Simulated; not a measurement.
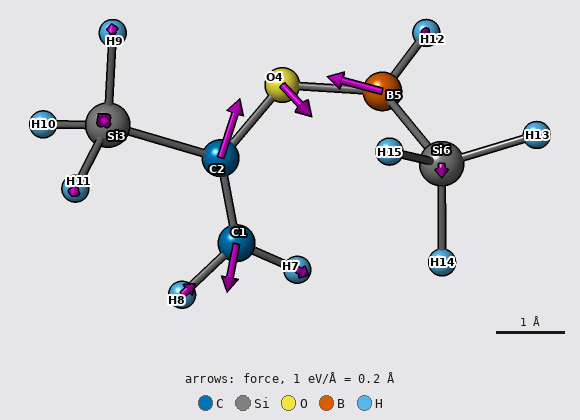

Starting geometry of C2H9BOSi2 with the computed forces as purple arrows. A ball-and-stick model, seen face on.

The run was meant to prepare an end point of a later path (torsion) calculation, from a guessed geometry; whether the relaxed structure still is that end point isn't judged here.

All numbers below come from an electronic-structure code, RKS PBE0-D4/def2-SVP.

Input
```yaml
crystal:
  periodic: [false, false, false]
  atoms:
    - { symbol: C, position_ang: [-0.8068, -0.3499, 1.2777] }
    - { symbol: C, position_ang: [0.2376, -0.7216, 0.625] }
    - { symbol: Si, position_ang: [1.40316, 0.58053, 0.05483] }
    - { symbol: O, position_ang: [0.4909, -2.09578, 0.17512] }
    - { symbol: B, position_ang: [0.21474, -3.27116, 1.05852] }
    - { symbol: Si, position_ang: [0.1855, -3.25059, 3.00987] }
    - { symbol: H, position_ang: [-1.5896, -1.0063, 1.5837] }
    - { symbol: H, position_ang: [-0.9553, 0.7542, 1.511] }
    - { symbol: H, position_ang: [2.67093, -0.04363, -0.27083] }
    - { symbol: H, position_ang: [0.85356, 1.1729, -1.22652] }
    - { symbol: H, position_ang: [1.53489, 1.62421, 1.04436] }
    - { symbol: H, position_ang: [0.30178, -4.33896, 0.51937] }
    - { symbol: H, position_ang: [0.27204, -4.61751, 3.56791] }
    - { symbol: H, position_ang: [-1.07679, -2.62179, 3.52256] }
    - { symbol: H, position_ang: [1.3505, -2.4452, 3.47157] }
basis:
  gaussian: { orbitals: def2-SVP }
hamiltonian:
  xc: pbe0
  dispersion: d4
relax:
  f_tol: 0.015
  max_steps: 40
```

Run as
```bash
dft run input.yaml --threads 2 --pin off --max-ram 3072MiB --backend cpu --events-out ev --progress --plain --runs-dir out
```

What follows when this structure is relaxed?

Answer. It isn't relaxed: the largest force vector, on C2, is 4.69 eV/Å. The final displacements have little in common with the starting forces (cosine between the two patterns 0.09). The energy falls by 92.7 kJ/mol in 17 geometry steps. Largest force component: 3.4 eV/Å at the start, 0.0063 eV/Å at the end. H10 moves most after the best rigid fit: 1.07 Å. By element the largest moves are H 1.07 Å, O 0.54 Å, Si 0.32 Å, B 0.29 Å, C 0.28 Å. Some distances before and after: O4–B5 1.496 → 1.353 Å, C2–O4 1.468 → 1.377 Å, B5–Si6 1.952 → 2.040 Å, C1–C2 1.286 → 1.336 Å. Bond angles that change, for instance: C1–C2–Si3 117.9° → 125.0°, Si6–B5–H12 117.4° → 122.8°, B5–Si6–H15 107.7° → 112.4°. Among other motions, groups turn about C2–Si3 by about 35°, C2–O4 by about 30°.

Run time: the PBE0-D4/def2-SVP relaxation behind this (15 atoms in its input) took 84 s of wall time on 2 threads of Arm Neoverse V2, with a peak memory of 0.39 GiB. The host was shared, and the program was a development build.
